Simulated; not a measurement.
# Relaxation around a P vacancy in InP

A P vacancy in InP, a crystal with space group F4̄3m: charge state −1, in a supercell of 53 atoms whose total spin moment was set to 2 μB. The atoms were relaxed with r²SCAN.

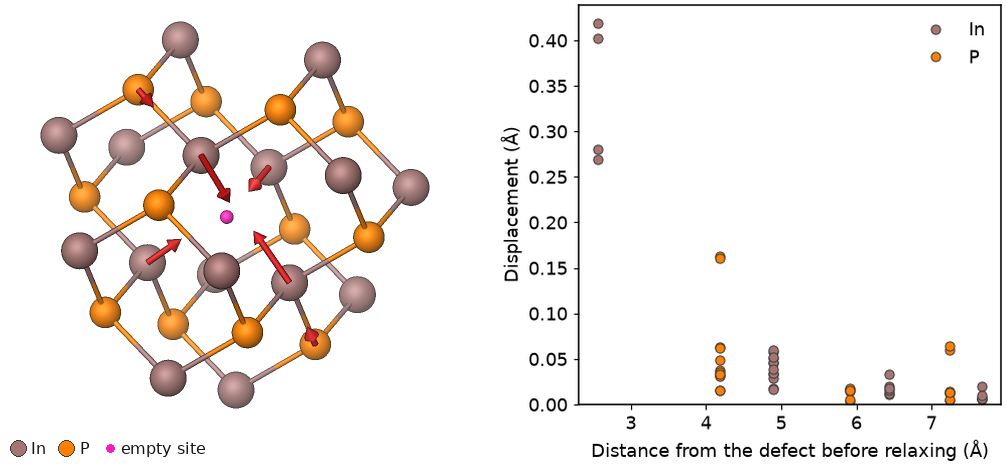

Left: the surroundings of the defect before relaxing, with arrows 4 times as long as the displacements. Right: how far each atom moves.

The nearest neighbours of the empty site are four In. Their distance from it shrinks from 2.56 to 2.24 Å on average. They don't all do so alike: afterwards they lie between 2.18 and 2.29 Å away. The largest displacement is 0.42 Å; beyond 6.3 Å, half the shortest distance between a defect and its periodic image, no atom moves by more than 0.07 Å.

The run (relaxation of atoms, r2SCAN, spin-polarised, In27P26, 53 atoms, charge -1, k-mesh 2×2×2, cutoff 500 eV) took 33 min on 4 threads of Arm Neoverse V2, shared host.
